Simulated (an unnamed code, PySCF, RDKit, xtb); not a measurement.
# C5H3F3O: which of the isomers drawn lies lowest?, part 2 of 2

Which of a sample of isomers of C5H3F3O is the most stable in the gas at 298.15 K, and what are its properties? The sample is small against all isomers, and the most stable one of this formula need not be in it.

xtb, the unnamed code and PySCF; isolated molecules. Earlier steps stand in the parts before.

## (12) Free energies and the winner

Energies in kcal/mol from c844a; G adds the thermal terms to the CCSD(T)/def2-SVP + MP2/def2-TZVPP - MP2/def2-SVP energy. The columns left of the relaxed level are at the tight-binding geometries.

```
label               SMILES     spin  GFN2-xTB  HF/STO-3G  r2SCAN-D4/def2-SVP  PBE-D3(BJ)/def2-SVP  HF/def2-SVP  MP2/def2-SVP  CCSD(T)/def2-SVP + MP2/def2-TZVPP - MP2/def2-SVP     G  share at equilibrium     T1
c844a      FC(F)(F)c1ccoc1  singlet       0.0        0.0                 0.0                  0.0          0.0           0.0                                               0.0   0.0               100.0 %  0.013
c575a      Fc1ccc(C(F)F)o1  singlet       7.0        6.1                16.0                 14.8         16.2          18.0                                              15.3  15.3               < 0.1 %  0.013
c312a  O=C1CC(F)(F)/C1=C/F  singlet      33.2       30.5                31.5                 29.5         30.4          36.3                                              31.1  29.5               < 0.1 %  0.015
```

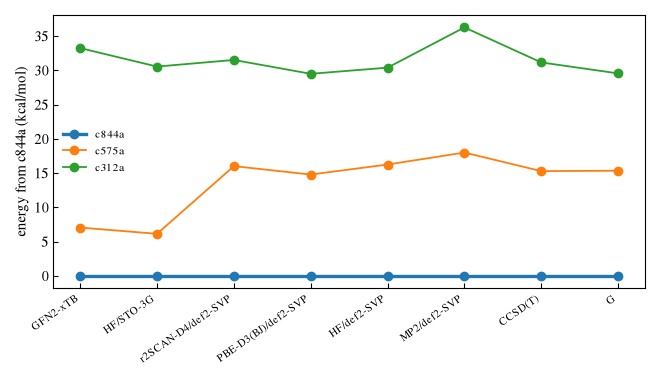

The finalists at each level, measured from c844a.

Lowest found: c844a, `FC(F)(F)c1ccoc1`, a singlet. Bond lengths: C1–C2 1.493 Å, C2–C3 1.438 Å, C3–C4 1.372 Å, C2–C5 1.377 Å, C1–F6 1.356 Å, C1–F7 1.356 Å, C1–F8 1.355 Å, C4–O9 1.366 Å, C5–O9 1.357 Å, C3–H10 1.095 Å, C4–H11 1.094 Å, C5–H12 1.094 Å. Some angles: C1–C2–C3 127.0°, C1–C2–C5 126.5°, C3–C2–C5 106.5°, C2–C1–F6 111.7°, C2–C1–F7 111.7°, C2–C1–F8 111.3°, F6–C1–F7 106.7°, F6–C1–F8 107.6°, F7–C1–F8 107.6°, C2–C3–C4 105.5°.

```xyz
12

C    -1.2732   -0.4916    1.1934
C    -0.0438   -0.0083    0.4977
C     1.2682   -0.5955    0.5492
C     2.0572    0.1985   -0.2446
C     0.0533    1.0929   -0.3226
F    -1.1112   -0.5130    2.5398
F    -1.5958   -1.7551    0.8206
F    -2.3379    0.3009    0.9210
O     1.3255    1.2228   -0.7756
H     1.5729   -1.4881    1.1053
H     3.1151    0.1717   -0.5241
H    -0.6706    1.8417   -0.6571
```

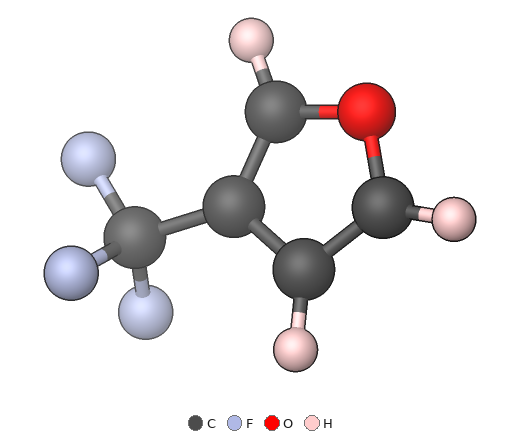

The lowest structure found, seen from a chosen angle (carbon dark grey, fluorine light blue, oxygen red, hydrogen pink).

## (13) Density, orbitals and dipole (PBE0/def2-SVPD)

input.yaml

```yaml
crystal:
  periodic: [false, false, false]
  atoms:
    - {symbol: C, position_ang: [-1.273208, -0.491601, 1.193425]}
    - {symbol: C, position_ang: [-0.043842, -0.008297, 0.497698]}
    - {symbol: C, position_ang: [1.268187, -0.595472, 0.549179]}
    - {symbol: C, position_ang: [2.057240, 0.198527, -0.244607]}
    - {symbol: C, position_ang: [0.053338, 1.092872, -0.322563]}
    - {symbol: F, position_ang: [-1.111194, -0.512991, 2.539804]}
    - {symbol: F, position_ang: [-1.595779, -1.755099, 0.820573]}
    - {symbol: F, position_ang: [-2.337876, 0.300869, 0.920996]}
    - {symbol: O, position_ang: [1.325525, 1.222751, -0.775613]}
    - {symbol: H, position_ang: [1.572904, -1.488066, 1.105261]}
    - {symbol: H, position_ang: [3.115059, 0.171705, -0.524058]}
    - {symbol: H, position_ang: [-0.670605, 1.841677, -0.657068]}
basis:
  gaussian:
    orbitals: def2-SVPD
hamiltonian:
  xc: pbe0
output: {forces: true, orbitals: {seedname: orbitals}}
```

The run is started by

```
$ dft run input.yaml --threads 4 --pin off --max-ram 7830MiB --events-out events.jsonl --progress --plain --runs-dir runs
```

Output, cut to the lines that bear on the results:

```text
Warning: RAYON_NUM_THREADS=4 ignored (pool sized by the plan → 4); use --threads N
Functional definition: PBE0
  name "PBE0"
[...]
1777 factors; their error is unknown
[...]
mean field -15404.36464583 eV, -566.0999592810 hartree, gradient 2.1e-5 eV, S^2 0.000000; 0 other end points of the search recorded, 0 dependent functions left out
[...]
reference -15404.36468662 eV, -566.0999607797 hartree; 34, 34 occupied and 182, 182 virtual orbitals, 1777 factors
[...]
Atom 7 at    -2.337876     0.300869     0.920996 Å, force     0.556956    -0.504656     0.208155 eV/Å
Atom 8 at     1.325525     1.222751    -0.775613 Å, force    -0.367588    -0.586899     0.530621 eV/Å
Atom 9 at     1.572904    -1.488066     1.105261 Å, force    -0.066966     0.265517    -0.171338 eV/Å
Atom 10 at     3.115059     0.171705    -0.524058 Å, force    -0.332167    -0.014390     0.103827 eV/Å
Atom 11 at    -0.670605     1.841677    -0.657068 Å, force     0.210674    -0.243127     0.115469 eV/Å
Dipole moment:     0.434047     0.104100    -0.197660 e Å
```

Wall time 6 s (4 threads of Arm Neoverse V1, shared host); peak memory 0.72 GiB.

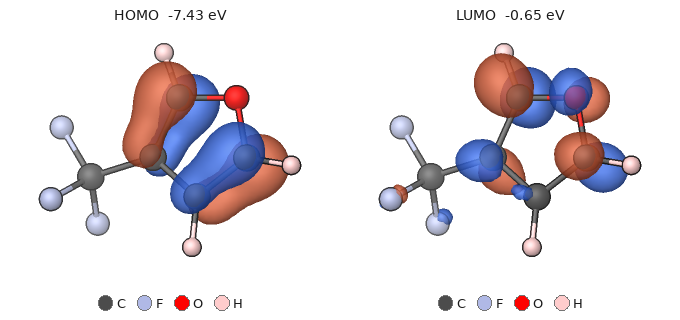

Frontier orbitals of this run, surfaces at ±0.2 Å^-3/2.

## (14) Electronic excitations (TD-PBE0/def2-SVPD)

An in-house driver calls PySCF's response routines at TD-PBE0/def2-SVPD; it has no typed input.

Output:

```text
coarse grid: 11640 points
cycle   1  E = -565.8732283232  dE =  1.601e+00  |g| = 8.833e-01  |ddm| = 5.750e+00
cycle   2  E = -565.7215921016  dE =  1.516e-01  |g| = 1.329e+00  |ddm| = 2.463e+00
cycle   3  E = -566.0133129195  dE = -2.917e-01  |g| = 1.165e-01  |ddm| = 1.531e+00
cycle   4  E = -566.0149793268  dE = -1.666e-03  |g| = 7.841e-02  |ddm| = 2.635e-01
cycle   5  E = -566.0163788280  dE = -1.400e-03  |g| = 1.516e-02  |ddm| = 1.240e-01
cycle   6  E = -566.0164251545  dE = -4.633e-05  |g| = 4.340e-03  |ddm| = 3.174e-02
cycle   7  E = -566.0164290063  dE = -3.852e-06  |g| = 1.017e-03  |ddm| = 8.614e-03
final grid: 118176 points
cycle   8  E = -566.0999401300  dE = -2.968e-05  |g| = 1.107e-02  |ddm| = 1.232e-01
cycle   9  E = -566.0998954081  dE =  4.472e-05  |g| = 1.897e-02  |ddm| = 3.277e-02
cycle  10  E = -566.0999627822  dE = -6.737e-05  |g| = 2.048e-03  |ddm| = 2.149e-02
cycle  11  E = -566.0999638012  dE = -1.019e-06  |g| = 3.499e-04  |ddm| = 3.816e-03
cycle  12  E = -566.0999638252  dE = -2.405e-08  |g| = 1.358e-04  |ddm| = 7.362e-04
cycle  13  E = -566.0999638294  dE = -4.160e-09  |g| = 3.818e-05  |ddm| = 2.746e-04
cycle  14  E = -566.0999638297  dE = -2.747e-10  |g| = 1.340e-05  |ddm| = 7.197e-05
converged SCF energy = -566.0999638297

Static polarisability (au): isotropic 61.571, principal 44.546 65.913 74.254

Singlet excitations
state   eV       nm        f      main configurations
  1   6.1896    200.3   0.13053   H->L 0.93
  2   6.6772    185.7   0.02002   H->L+1 0.55, H-1->L 0.40
  3   6.9583    178.2   0.00179   H->L+2 0.97
  4   7.6909    161.2   0.02820   H->L+3 0.71, H->L+4 0.24
  5   7.7922    159.1   0.00224   H->L+4 0.71, H->L+3 0.24
  6   8.0422    154.2   0.51390   H-1->L 0.52, H->L+1 0.36
  7   8.1043    153.0   0.00006   H->L+5 0.86, H->L+6 0.08
  8   8.2474    150.3   0.00006   H->L+6 0.79, H->L+7 0.10

Triplet excitations (Tamm-Dancoff, eV): 3.9383 5.0955 6.0227
```

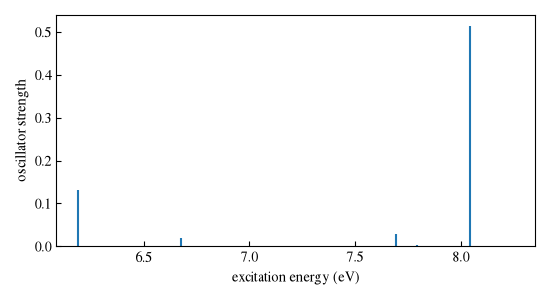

Vertical excitations as sticks.

The roots found:

```
excited state  energy (eV)  strength
            1        6.190    0.1305
            2        6.677    0.0200
            3        6.958    0.0018
            4        7.691    0.0282
            5        7.792    0.0022
            6        8.042    0.5139
            7        8.104    0.0001
            8        8.247    0.0001
```

## (15) NMR shieldings (GIAO PBE0/pcSseg-1)

An in-house driver calls PySCF's response routines at GIAO PBE0/pcSseg-1; it has no typed input.

Output:

```text
coarse grid: 11640 points
cycle   1  E = -566.2033572246  dE =  1.669e+00  |g| = 9.388e-01  |ddm| = 3.364e+00
cycle   2  E = -566.0367259054  dE =  1.666e-01  |g| = 1.428e+00  |ddm| = 1.264e+00
cycle   3  E = -566.3527919923  dE = -3.161e-01  |g| = 1.159e-01  |ddm| = 7.988e-01
cycle   4  E = -566.3541291267  dE = -1.337e-03  |g| = 8.743e-02  |ddm| = 1.568e-01
cycle   5  E = -566.3558331588  dE = -1.704e-03  |g| = 1.482e-02  |ddm| = 7.814e-02
cycle   6  E = -566.3558742928  dE = -4.113e-05  |g| = 4.689e-03  |ddm| = 1.584e-02
cycle   7  E = -566.3558786233  dE = -4.331e-06  |g| = 9.738e-04  |ddm| = 3.957e-03
final grid: 118176 points
cycle   8  E = -566.4391845082  dE = -3.713e-05  |g| = 1.153e-02  |ddm| = 3.156e-02
cycle   9  E = -566.4391364894  dE =  4.802e-05  |g| = 1.999e-02  |ddm| = 2.008e-02
cycle  10  E = -566.4392079381  dE = -7.145e-05  |g| = 2.016e-03  |ddm| = 1.378e-02
cycle  11  E = -566.4392088955  dE = -9.575e-07  |g| = 4.040e-04  |ddm| = 1.982e-03
cycle  12  E = -566.4392089256  dE = -3.010e-08  |g| = 1.550e-04  |ddm| = 4.462e-04
cycle  13  E = -566.4392089309  dE = -5.296e-09  |g| = 4.101e-05  |ddm| = 1.585e-04
cycle  14  E = -566.4392089312  dE = -2.933e-10  |g| = 1.305e-05  |ddm| = 4.062e-05
converged SCF energy = -566.4392089312

GIAO shielding tensors (ppm)
atom      isotropic    diamagn.    paramagn.     s11        s22        s33       span
  0 C       51.433     238.227    -186.794     45.792     51.843     56.663     10.872
  1 C       57.518     263.872    -206.353    -13.610     51.685    134.480    148.090
  2 C       67.394     249.884    -182.490    -20.138     63.798    158.521    178.659
  3 C       31.852     253.423    -221.571    -44.212     38.081    101.686    145.898
  4 C       33.493     251.590    -218.097    -39.770     32.929    107.320    147.090
  5 F      232.437     471.449    -239.013    148.755    219.393    329.163    180.408
  6 F      232.514     473.591    -241.077    148.868    219.393    329.279    180.412
  7 F      255.433     473.719    -218.287    171.791    235.413    359.094    187.302
  8 O       19.516     396.588    -377.072   -124.688    -66.242    249.478    374.166
  9 H       24.229      30.133      -5.903     21.728     24.491     26.469      4.741
 10 H       23.516      28.515      -4.999     20.558     24.590     25.398      4.840
 11 H       23.239      30.378      -7.139     19.839     23.592     26.286      6.446
```

Isotropic shieldings, averaged over atoms that the bond graph makes equivalent (absolute, not shifts):

```
     atoms  shielding (ppm)
        C1             51.4
        C2             57.5
        C3             67.4
        C4             31.9
        C5             33.5
F6, F7, F8            240.1
        O9             19.5
       H10            24.23
       H11            23.52
       H12            23.24
```

## (16) The cation at the same geometry (PBE0/def2-SVPD)

Edit input.yaml of step 13 so:

```diff
@@ -18,4 +18,7 @@
     orbitals: def2-SVPD
+total_charge: 1
+magnetization:
+  spin_polarized: true
+  initial_magnetization: 1
 hamiltonian:
-  xc: pbe0
-output: {forces: true, orbitals: {seedname: orbitals}}
+  xc: {name: PBE0}
```

The run is started by

```
$ dft run input.yaml --threads 4 --pin off --max-ram 7830MiB --events-out events.jsonl --progress --plain --runs-dir runs
```

Output, cut to the lines that bear on the results:

```text
Warning: RAYON_NUM_THREADS=4 ignored (pool sized by the plan → 4); use --threads N
[... 2 set-up lines as earlier in the session ...]
[...]
1777 factors; their error is unknown
[...]
mean field -15394.84457480 eV, -565.7501031234 hartree, gradient 8.1e-5 eV, S^2 0.763409; 0 other end points of the search recorded, 0 dependent functions left out
reference -15394.84461670 eV, -565.7501046634 hartree; 34, 33 occupied and 182, 183 virtual orbitals, 1777 factors
Total energy: -15394.84461670 eV, -565.7501046634 hartree
```

Wall time 8.4 s (4 threads of Arm Neoverse V1, shared host); peak memory 0.91 GiB.

Difference from the parent: 9.52 eV.

## (17) The anion at the same geometry (PBE0/def2-SVPD)

Edit input.yaml of step 16 so:

```diff
@@ -1 +1,4 @@
+basis:
+  gaussian:
+    orbitals: def2-SVPD
 crystal:
@@ -15,6 +18,3 @@
     - {symbol: H, position_ang: [-0.670605, 1.841677, -0.657068]}
-basis:
-  gaussian:
-    orbitals: def2-SVPD
-total_charge: 1
+total_charge: -1
 magnetization:
@@ -24 +24,3 @@
   xc: {name: PBE0}
+scf:
+  lower_state_search: off
```

The run is started by

```
$ dft run input.yaml --threads 4 --pin off --max-ram 7830MiB --events-out events.jsonl --progress --plain --runs-dir runs
```

Output, cut to the lines that bear on the results:

```text
Warning: RAYON_NUM_THREADS=4 ignored (pool sized by the plan → 4); use --threads N
[... 2 set-up lines as earlier in the session ...]
[...]
1777 factors; their error is unknown
[...]
mean field -15403.09583042 eV, -566.0533311744 hartree, gradient 7.2e-6 eV, S^2 0.765768; 0 other end points of the search recorded, 0 dependent functions left out
reference -15403.09587044 eV, -566.0533326453 hartree; 35, 34 occupied and 181, 182 virtual orbitals, 1777 factors
Total energy: -15403.09587044 eV, -566.0533326453 hartree
Checks for a lower state left out: stability, starts, cluster_reference, orbital_swaps, neighbouring_geometries, increment
```

It took 6.3 s on 4 threads of Arm Neoverse V1, shared host; peak memory 0.81 GiB.

Parent less the species with the added electron: -1.27 eV. The extra electron isn't bound at this geometry, so the number measures the basis, not the molecule.

## (18) The triplet at the same geometry (PBE0/def2-SVPD)

Edit input.yaml of step 17 so:

```diff
@@ -1,4 +1 @@
-basis:
-  gaussian:
-    orbitals: def2-SVPD
 crystal:
@@ -18,9 +15,10 @@
     - {symbol: H, position_ang: [-0.670605, 1.841677, -0.657068]}
-total_charge: -1
+basis:
+  gaussian:
+    orbitals: def2-SVPD
+hamiltonian:
+  xc: {name: PBE0}
 magnetization:
   spin_polarized: true
-  initial_magnetization: 1
-hamiltonian:
-  xc: {name: PBE0}
-scf:
-  lower_state_search: off
+  initial_magnetization: 2
+total_charge: 0
```

The run is started by

```
$ dft run input.yaml --threads 4 --pin off --max-ram 7830MiB --events-out events.jsonl --progress --plain --runs-dir runs
```

Output, cut to the lines that bear on the results:

```text
Warning: RAYON_NUM_THREADS=4 ignored (pool sized by the plan → 4); use --threads N
[... 2 set-up lines as earlier in the session ...]
[...]
1777 factors; their error is unknown
[...]
mean field -15400.37806604 eV, -565.9534551757 hartree, gradient 1.3e-5 eV, S^2 2.013353; 2 other end points of the search recorded, 0 dependent functions left out
reference -15400.37810690 eV, -565.9534566775 hartree; 35, 33 occupied and 181, 183 virtual orbitals, 1777 factors
Total energy: -15400.37810690 eV, -565.9534566775 hartree
```

It took 23 s on 4 threads of Arm Neoverse V1, shared host; peak memory 1.3 GiB.

It lies 3.99 eV above the singlet.

## (19) Outcome

The summary covers parts 1 to 2.

```
                                           quantity                                                                    value
                             lowest structure found                                                 FC(F)(F)c1ccoc1, singlet
                                      next finalist                      Fc1ccc(C(F)F)o1, singlet, 15.3 kcal/mol higher in G
          share at equilibrium, among the finalists                                                                  100.0 %
                                             funnel  22 starts, 21 minima at GFN2-xTB, 7 screening runs, 3 relaxed, 3 ranked
                     dipole moment (PBE0/def2-SVPD)                                                                   2.34 D
                       HOMO energy (PBE0/def2-SVPD)                                                                 -7.43 eV
                       LUMO energy (PBE0/def2-SVPD)                                                                 -0.65 eV
                     HOMO–LUMO gap (PBE0/def2-SVPD)                                                                  6.79 eV
              lowest excitation (TD-PBE0/def2-SVPD)                                                      6.19 eV (f = 0.131)
       strongest of the states computed, same level                                                      8.04 eV (f = 0.514)
lowest triplet excitation, same level, Tamm-Dancoff                                                                  3.94 eV
                         vertical ionisation energy                                                                  9.52 eV
                         vertical electron affinity                       -1.27 eV (unbound: the value depends on the basis)
                      vertical triplet less singlet                                                                 +3.99 eV
```

**Reading.** The search ends on `FC(F)(F)c1ccoc1`. The margin of 15.3 kcal/mol over the next finalist is beyond the usual error of the last level; it says nothing of structures that weren't ranked. GFN2-xTB, HF/STO-3G, r2SCAN-D4/def2-SVP, PBE-D3(BJ)/def2-SVP, HF/def2-SVP and MP2/def2-SVP already put its bonding pattern lowest among the structures in one piece. The search is not exhaustive (a finite list of starts, one conformer a finalist), so a lower isomer can't be ruled out. Only 14 drawn patterns were tried, so whole families of isomers are missing, and the result ranks this sample alone.
